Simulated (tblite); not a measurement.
## C$_{4}$H$_{12}$N$_{2}$: geometry relaxation (part 1 of 4)

C$_{4}$H$_{12}$N$_{2}$ (tert-butylhydrazine), SMILES CC(C)(C)NN, computed with GFN2-xTB geometry optimisation, gas phase (tblite 0.8.0).

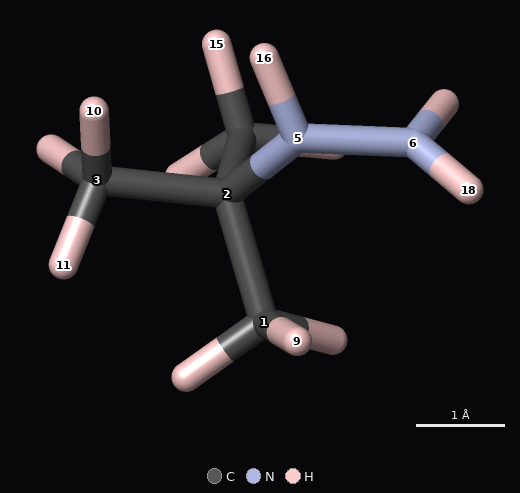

Figure 1. The input geometry (stick view, seen at an oblique angle; atoms are numbered from 1 in the order of the input).

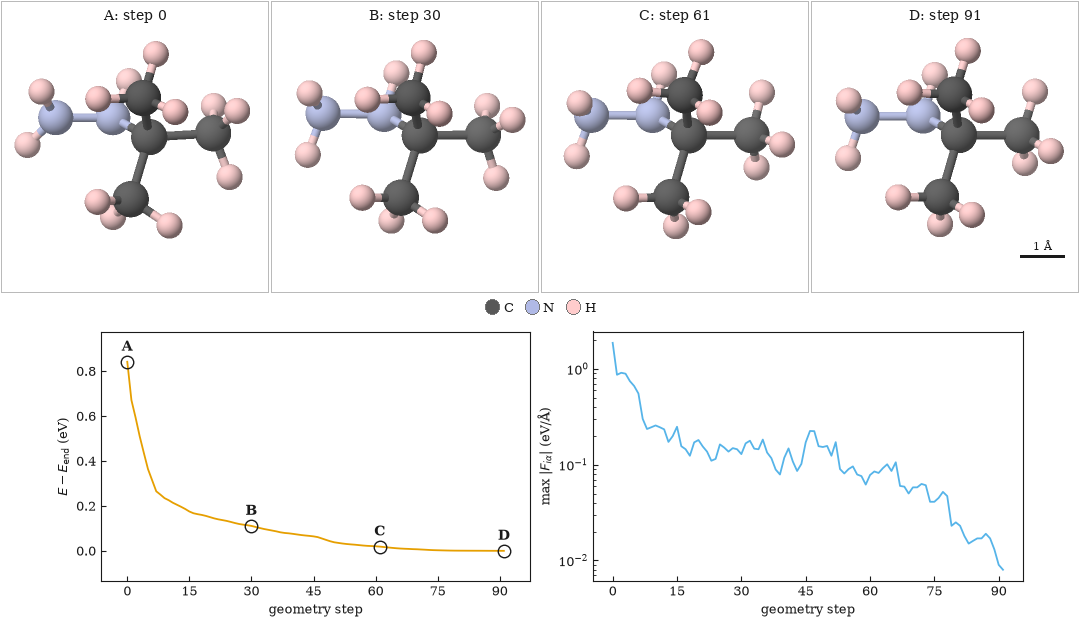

Figure 2. Frames of the relaxation (ball-and-stick view, seen at a tilt) above the curves, on which the letters mark them (steps are counted from 0).

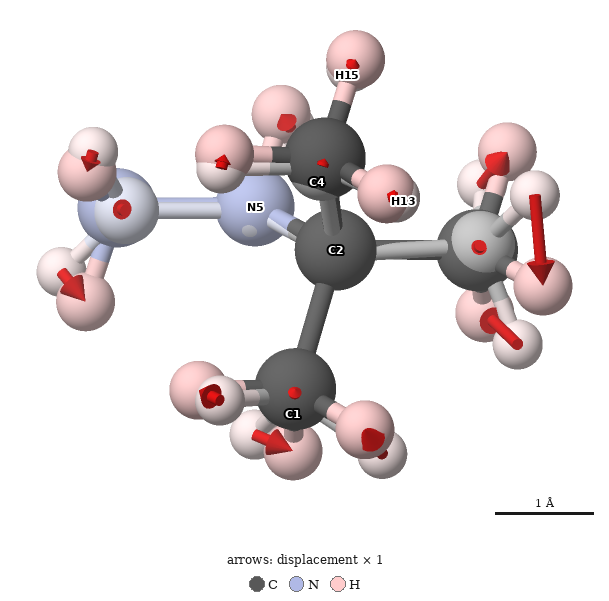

Figure 3. Start (faint) and end (solid) with the displacements as red arrows, at true length (ball-and-stick view, seen at a tilt). The two geometries are laid on each other by the best rigid fit. Over 91 geometry steps the energy falls by 0.842 eV. The largest force component goes from 1.9 to 0.008 eV/Å. The largest move after the best rigid fit is that of H11, 1.00 Å. By element the largest moves are H 1.00 Å, N 0.21 Å, C 0.13 Å. Among the contacts that change: N5–N6 1.347 → 1.414 Å, C1–H9 1.128 → 1.087 Å, C2–N5 1.438 → 1.469 Å, C3–H12 1.117 → 1.087 Å. Among the angles that change: N5–N6–H18 122.4° → 108.3°, H17–N6–H18 118.8° → 108.3°, N6–N5–H16 116.9° → 107.3°. (Atoms are counted from 1 in the order of the input.)

The input that produced these results follows, with the program's output.

Input file:
```
{"job": {"kind": "relax", "xc": "GFN2-xTB", "basis": "xTB"}, "charge": 0, "multiplicity": 1}
C     -0.408900    -0.977900     1.092500
C      0.200000    -0.155200    -0.038400
C      1.437500    -0.818100    -0.627200
C      0.688100     1.205200     0.473600
N     -0.826800    -0.004700    -1.034100
N     -1.927500     0.630500    -0.588600
H      0.337900    -1.696400     1.459500
H     -0.853700    -0.358500     1.891400
H     -1.200000    -1.615600     0.603500
H      1.289900    -0.765500    -1.724000
H      1.517000    -1.814700    -0.209000
H      2.337400    -0.222900    -0.337900
H      1.552600     1.043700     1.165700
H     -0.130000     1.759800     0.963000
H      1.077900     1.738800    -0.409400
H     -0.454300     0.293000    -1.956900
H     -1.833100     1.599600    -0.248800
H     -2.812700     0.165300    -0.486500
```

The first line tells a small driver script what to run in tblite; the rest is the geometry in Å.

Launched with:
```bash
OMP_NUM_THREADS=1 python <driver script> task.json out
```

The program's output:
```
step      E/eV     max force
  0    -556.71080    2.151
  1    -556.88162    0.874
  2    -556.95884    0.916
  3    -557.04276    0.907
  4    -557.11652    0.874
  5    -557.18854    0.739
  6    -557.23807    0.562
  7    -557.28759    0.433
  8    -557.30230    0.337
  9    -557.31802    0.274
 10    -557.32718    0.266
 11    -557.33848    0.297
 12    -557.34746    0.265
 13    -557.35658    0.214
 14    -557.36632    0.263
 15    -557.37753    0.331
 16    -557.38532    0.215
 17    -557.38944    0.165
 18    -557.39274    0.130
 19    -557.39716    0.202
 20    -557.40261    0.225
 21    -557.40812    0.182
 22    -557.41245    0.140
 23    -557.41582    0.132
 24    -557.41935    0.151
 25    -557.42386    0.206
 26    -557.42876    0.207
 27    -557.43301    0.182
 28    -557.43601    0.156
 29    -557.43859    0.147
 30    -557.44171    0.168
 31    -557.44623    0.247
 32    -557.45096    0.246
 33    -557.45526    0.162
 34    -557.45879    0.170
 35    -557.46228    0.201
 36    -557.46585    0.179
 37    -557.47015    0.154
 38    -557.47297    0.120
 39    -557.47463    0.103
 40    -557.47696    0.154
 41    -557.47961    0.169
 42    -557.48223    0.115
 43    -557.48430    0.101
 44    -557.48609    0.126
 45    -557.48825    0.213
 46    -557.49143    0.254
 47    -557.49748    0.241
 48    -557.50372    0.214
 49    -557.50975    0.171
 50    -557.51458    0.191
 51    -557.51736    0.170
 52    -557.52004    0.191
 53    -557.52223    0.099
 54    -557.52389    0.081
 55    -557.52532    0.093
 56    -557.52719    0.131
 57    -557.52901    0.107
 58    -557.53045    0.081
 59    -557.53135    0.080
 60    -557.53242    0.087
 61    -557.53375    0.104
 62    -557.53572    0.095
 63    -557.53754    0.093
 64    -557.53940    0.106
 65    -557.54106    0.094
 66    -557.54239    0.112
 67    -557.54333    0.062
 68    -557.54407    0.060
 69    -557.54505    0.056
 70    -557.54566    0.061
 71    -557.54667    0.062
 72    -557.54765    0.064
 73    -557.54874    0.071
 74    -557.54955    0.047
 75    -557.55010    0.052
 76    -557.55056    0.053
 77    -557.55103    0.059
 78    -557.55144    0.052
 79    -557.55170    0.029
 80    -557.55184    0.029
 81    -557.55192    0.025
 82    -557.55200    0.020
 83    -557.55207    0.016
 84    -557.55214    0.017
 85    -557.55221    0.019
 86    -557.55229    0.020
 87    -557.55239    0.019
 88    -557.55248    0.017
 89    -557.55254    0.014
 90    -557.55258    0.013
 91    -557.55261    0.010
```

Trajectory as extended XYZ (Å, eV, eV/Å), 45 of the 92 frames kept, from step=0 to step=91:
```
18
Properties=species:S:1:pos:R:3:forces:R:3 step=0 energy=-556.71080
C    -0.4089   -0.9779    1.0925   -0.6580  -1.1350  -0.2840
C     0.2000   -0.1552   -0.0384    0.6150   0.4660   0.8470
C     1.4375   -0.8181   -0.6272    0.2180   0.4890  -0.4050
C     0.6881    1.2052    0.4736    0.5330   0.3320   0.3000
N    -0.8268   -0.0047   -1.0341    0.4900  -1.0810  -1.1110
N    -1.9275    0.6305   -0.5886   -1.0500   1.8730   0.1350
H     0.3379   -1.6964    1.4595   -0.3420   0.5320   0.4040
H    -0.8537   -0.3585    1.8914    0.3370  -0.5170  -0.4410
H    -1.2000   -1.6156    0.6035    0.5290   0.6460   0.7300
H     1.2899   -0.7655   -1.7240    0.5870  -0.5700   0.5920
H     1.5170   -1.8147   -0.2090    0.2570  -0.1440  -0.6510
H     2.3374   -0.2229   -0.3379   -0.5670  -0.7450  -0.4480
H     1.5526    1.0437    1.1657   -0.9610   0.3410  -0.3030
H    -0.1300    1.7598    0.9630    0.6370  -0.0720  -0.1560
H     1.0779    1.7388   -0.4094   -0.2750   0.1900   0.4890
H    -0.4543    0.2930   -1.9569   -0.3320   0.2380   0.5620
H    -1.8331    1.5996   -0.2488   -0.3720  -0.7750  -0.2510
H    -2.8127    0.1653   -0.4865    0.3540  -0.0670  -0.0100
18
Properties=species:S:1:pos:R:3:forces:R:3 step=2 energy=-556.95884
C    -0.4215   -1.0026    1.0863    0.3900   0.2680   0.0360
C     0.2134   -0.1441   -0.0192   -0.1580  -0.1150  -0.0930
C     1.4414   -0.8098   -0.6334   -0.2120  -0.1970   0.1410
C     0.6987    1.2150    0.4806   -0.1970   0.0020  -0.1350
N    -0.8263   -0.0325   -1.0489   -0.2330  -0.1080   0.3000
N    -1.9470    0.6640   -0.6018    0.0700  -0.0420  -0.9120
H     0.3282   -1.6814    1.4748   -0.0290   0.0700   0.4270
H    -0.8432   -0.3768    1.8768    0.0780  -0.2780  -0.1200
H    -1.1899   -1.6002    0.6230   -0.2970  -0.1290   0.0450
H     1.3093   -0.7848   -1.7096    0.3420  -0.3760  -0.0660
H     1.5258   -1.8169   -0.2333    0.1760  -0.0760  -0.5190
H     2.3241   -0.2450   -0.3522    0.1800  -0.1960  -0.1850
H     1.5261    1.0550    1.1606   -0.0840   0.1980   0.2780
H    -0.1097    1.7593    0.9593    0.1800   0.2010   0.0970
H     1.0698    1.7472   -0.3944   -0.0630   0.3250   0.1480
H    -0.4624    0.3051   -1.9445   -0.1050   0.3070   0.2290
H    -1.8433    1.5914   -0.2504   -0.1170   0.2340   0.1720
H    -2.8023    0.1634   -0.4853    0.0800  -0.0870   0.1560
18
Properties=species:S:1:pos:R:3:forces:R:3 step=4 energy=-557.11652
C    -0.4078   -1.0092    1.0810    0.1520   0.1240   0.1020
C     0.2133   -0.1432   -0.0118   -0.2570  -0.2250  -0.3870
C     1.4313   -0.8162   -0.6314    0.0410  -0.2130  -0.1770
C     0.6947    1.2216    0.4776   -0.1790  -0.1640  -0.0550
N    -0.8419   -0.0602   -1.0419    0.1360   0.5770  -0.0750
N    -1.9650    0.6925   -0.6849   -0.3530   0.2860  -0.7470
H     0.3203   -1.6652    1.5212    0.2630  -0.2370   0.2190
H    -0.8308   -0.4086    1.8603   -0.2560   0.3690   0.4420
H    -1.2001   -1.5955    0.6446   -0.1270  -0.2780  -0.1160
H     1.3508   -0.8294   -1.7044   -0.0410  -0.0560  -0.4260
H     1.5461   -1.8291   -0.2911   -0.0190  -0.4170   0.0350
H     2.3273   -0.2782   -0.3776    0.3740   0.1260   0.0920
H     1.4978    1.0796    1.1778    0.2850   0.0180   0.3110
H    -0.0828    1.7765    0.9652   -0.4030   0.3280   0.2400
H     1.0590    1.7803   -0.3723    0.0960   0.2610  -0.1610
H    -0.4762    0.3372   -1.9152    0.1100  -0.0530   0.2200
H    -1.8601    1.5974   -0.2386    0.0570  -0.4080   0.0870
H    -2.7846    0.1561   -0.4701    0.1210  -0.0380   0.3950
18
Properties=species:S:1:pos:R:3:forces:R:3 step=6 energy=-557.23807
C    -0.3963   -1.0125    1.0852   -0.2880  -0.1130   0.2970
C     0.2035   -0.1507   -0.0223    0.0500   0.0500   0.0340
C     1.4304   -0.8321   -0.6415    0.2500  -0.1120  -0.3340
C     0.6854    1.2227    0.4766    0.0480   0.1530   0.2060
N    -0.8506   -0.0515   -1.0407    0.0570   0.3750  -0.2930
N    -1.9987    0.7239   -0.7803   -0.3130   0.2820  -0.0670
H     0.3261   -1.6632    1.5642    0.1020  -0.0630  -0.1130
H    -0.8336   -0.4136    1.8686   -0.1530   0.3480   0.2360
H    -1.2089   -1.6039    0.6572    0.2740  -0.1390   0.0400
H     1.3786   -0.8642   -1.7211   -0.1900   0.1340  -0.2970
H     1.5590   -1.8579   -0.3313   -0.1590  -0.2210   0.2310
H     2.3443   -0.2985   -0.3921   -0.0210   0.0070   0.1030
H     1.4875    1.0984    1.2021    0.0290  -0.0610  -0.0740
H    -0.0817    1.8026    0.9793   -0.2830  -0.0200   0.0010
H     1.0548    1.8154   -0.3616    0.0110  -0.0700   0.0340
H    -0.4774    0.3590   -1.8878    0.3770  -0.0400  -0.2500
H    -1.8697    1.5806   -0.2266    0.0470  -0.5540  -0.0830
H    -2.7616    0.1518   -0.4395    0.1610   0.0440   0.3300
18
Properties=species:S:1:pos:R:3:forces:R:3 step=8 energy=-557.30230
C    -0.4041   -1.0115    1.1021   -0.0450   0.0700   0.0030
C     0.2009   -0.1515   -0.0259    0.0680   0.1360   0.1550
C     1.4392   -0.8436   -0.6583   -0.1400   0.0430   0.0110
C     0.6825    1.2284    0.4851    0.0080   0.0380   0.0750
N    -0.8492   -0.0251   -1.0523    0.1130  -0.0950  -0.1810
N    -2.0181    0.7346   -0.8097    0.0340  -0.0620  -0.0150
H     0.3340   -1.6678    1.5654   -0.0930   0.1630  -0.0950
H    -0.8443   -0.3933    1.8853    0.0230   0.0000  -0.0740
H    -1.1984   -1.6176    0.6594    0.1940  -0.0470   0.1460
H     1.3713   -0.8618   -1.7441   -0.0740   0.0530   0.0230
H     1.5512   -1.8746   -0.3251   -0.1300   0.1130  -0.0110
H     2.3493   -0.3001   -0.3880   -0.1890  -0.1680  -0.0500
H     1.4917    1.0978    1.2056   -0.1060  -0.0020  -0.0830
H    -0.1004    1.8071    0.9831   -0.0070  -0.1660  -0.0930
H     1.0555    1.8183   -0.3589   -0.0550  -0.0980   0.1550
H    -0.4544    0.3611   -1.8987    0.2360   0.0860  -0.2250
H    -1.8668    1.5534   -0.2241    0.0170  -0.0260   0.0760
H    -2.7488    0.1526   -0.4125    0.1450  -0.0400   0.1830
18
Properties=species:S:1:pos:R:3:forces:R:3 step=10 energy=-557.32718
C    -0.4085   -1.0040    1.1078    0.1230   0.1650  -0.1380
C     0.2024   -0.1441   -0.0204   -0.1290  -0.0320  -0.1960
C     1.4315   -0.8450   -0.6636   -0.2100   0.0370   0.0920
C     0.6807    1.2310    0.4923   -0.0820  -0.1240  -0.0710
N    -0.8390   -0.0190   -1.0691    0.0770   0.0090  -0.0220
N    -2.0211    0.7345   -0.8232    0.1650  -0.1640   0.1300
H     0.3321   -1.6589    1.5593    0.0310   0.1390   0.0480
H    -0.8479   -0.3841    1.8880   -0.0060  -0.0270  -0.0560
H    -1.1823   -1.6274    0.6690   -0.0350  -0.0570   0.0400
H     1.3617   -0.8561   -1.7513   -0.0700   0.0130   0.1220
H     1.5379   -1.8735   -0.3224   -0.1370   0.0800  -0.0810
H     2.3397   -0.3108   -0.3891   -0.0250  -0.0740  -0.0410
H     1.4884    1.0967    1.2029    0.0150   0.0030   0.1140
H    -0.1103    1.7980    0.9792   -0.0540  -0.0440   0.0240
H     1.0528    1.8132   -0.3489    0.0050   0.0540  -0.0010
H    -0.4296    0.3668   -1.9168    0.0350   0.0580   0.0640
H    -1.8633    1.5406   -0.2174    0.0400   0.0020  -0.0330
H    -2.7339    0.1485   -0.3881    0.2570  -0.0380   0.0060
18
Properties=species:S:1:pos:R:3:forces:R:3 step=12 energy=-557.34746
C    -0.4068   -0.9898    1.1022   -0.0170  -0.0630  -0.0340
C     0.1967   -0.1388   -0.0273   -0.0640  -0.0670  -0.1310
C     1.4120   -0.8421   -0.6622    0.0730  -0.0480  -0.0300
C     0.6753    1.2261    0.4945   -0.0140   0.0080  -0.0460
N    -0.8257   -0.0163   -1.0851   -0.0370   0.0740   0.0080
N    -2.0094    0.7263   -0.8264    0.0220  -0.0630   0.1720
H     0.3326   -1.6394    1.5572    0.1620   0.1240   0.0940
H    -0.8505   -0.3790    1.8843   -0.0450   0.0510  -0.0390
H    -1.1697   -1.6375    0.6811   -0.1080  -0.0100  -0.0410
H     1.3483   -0.8502   -1.7471   -0.0910  -0.0070  -0.0070
H     1.5161   -1.8669   -0.3258   -0.1520  -0.1120  -0.0340
H     2.3277   -0.3259   -0.3932    0.0800   0.0460   0.0270
H     1.4839    1.0958    1.2070   -0.0410  -0.0310   0.0990
H    -0.1210    1.7857    0.9768   -0.0680   0.0230   0.0750
H     1.0505    1.8121   -0.3400    0.0260   0.1140  -0.0660
H    -0.4069    0.3765   -1.9279   -0.0630   0.0640   0.1490
H    -1.8569    1.5312   -0.2138    0.1040  -0.0020  -0.1230
H    -2.7050    0.1385   -0.3659    0.2340  -0.1010  -0.0730
18
Properties=species:S:1:pos:R:3:forces:R:3 step=14 energy=-557.36632
C    -0.4064   -0.9821    1.0954   -0.1130  -0.1600   0.1050
C     0.1882   -0.1382   -0.0412    0.1700   0.0220   0.1990
C     1.3994   -0.8444   -0.6640    0.1930  -0.0870  -0.0930
C     0.6687    1.2237    0.4937    0.0340   0.1400   0.0390
N    -0.8174   -0.0105   -1.0987   -0.0250  -0.0470  -0.0210
N    -1.9977    0.7182   -0.8280   -0.1190   0.0220   0.1200
H     0.3452   -1.6099    1.5658    0.1090   0.1230   0.0190
H    -0.8560   -0.3718    1.8765   -0.0540   0.0710  -0.0880
H    -1.1661   -1.6480    0.6913   -0.0250   0.0190  -0.0430
H     1.3319   -0.8489   -1.7453   -0.0490  -0.0090  -0.1420
H     1.4850   -1.8716   -0.3361   -0.1010  -0.1660   0.0040
H     2.3228   -0.3396   -0.3967    0.0440   0.0280   0.0530
H     1.4732    1.0944    1.2190   -0.1520  -0.0490  -0.0530
H    -0.1344    1.7772    0.9804    0.0160  -0.0080   0.0020
H     1.0492    1.8225   -0.3340   -0.0140   0.0370   0.0280
H    -0.3901    0.3944   -1.9265   -0.0380   0.1270  -0.0150
H    -1.8436    1.5229   -0.2177    0.1070   0.0950  -0.0960
H    -2.6605    0.1179   -0.3457    0.0180  -0.1590  -0.0170
```

The GFN2-xTB geometry optimisation behind this (18 atoms in its input) needed 0.39 s on one thread of AMD EPYC 9R14, with a peak memory of 0.18 GiB. The host was shared with other jobs.
